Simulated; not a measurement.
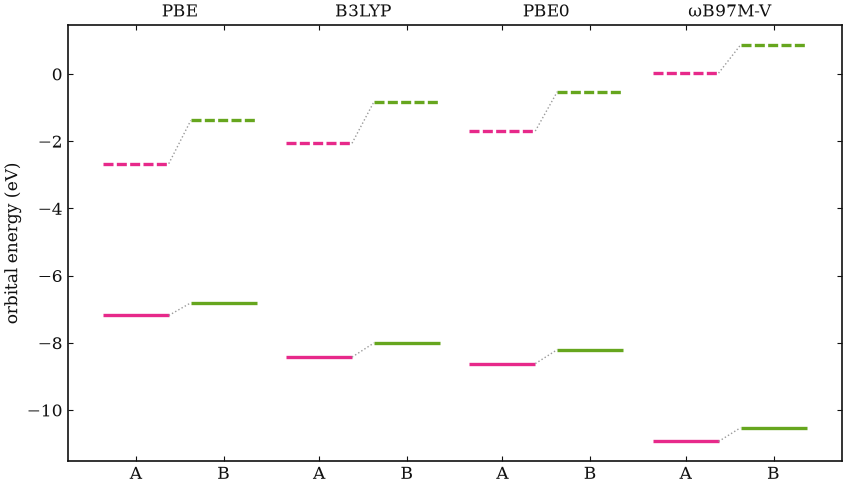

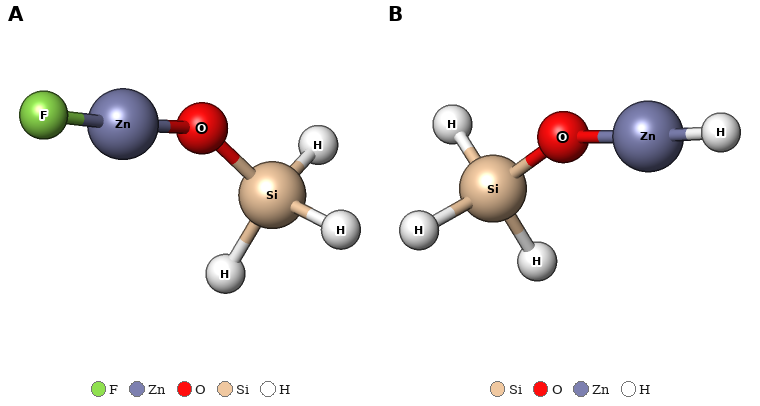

One change: A, ZnSiH₃OF (SMILES [F][Zn][O][SiH3]), becomes B, ZnSiH₄O (SMILES [SiH3][O][ZnH]). F on Zn is replaced by H. HOMO (solid) and LUMO (dashed) computed in def2-TZVPP at PBE0-D4/def2-TZVP geometries, both minima by their frequencies, gas phase. Empty levels above zero depend strongly on the basis.

Q: What does the change do to HOMO and LUMO?

A: PBE: the HOMO rises by 0.38 eV, the LUMO rises by 1.29 eV, and the separation goes from 4.52 to 5.43 eV. B3LYP: the HOMO rises by 0.42 eV, the LUMO rises by 1.24 eV, and the separation goes from 6.36 to 7.18 eV. PBE0: the HOMO rises by 0.42 eV, the LUMO rises by 1.17 eV, and the separation goes from 6.92 to 7.68 eV. ωB97M-V: the HOMO rises by 0.41 eV, the LUMO rises by 0.84 eV, and the separation goes from 10.96 to 11.39 eV.

Q: Do the functionals agree on the effect?

A: They agree on the direction for both levels; the HOMO shift lies between 0.38 and 0.42 eV and the LUMO shift between 0.84 and 1.29 eV, while the separations themselves differ by up to 6.4 eV between functionals.

Note: one conformer of each flexible molecule.
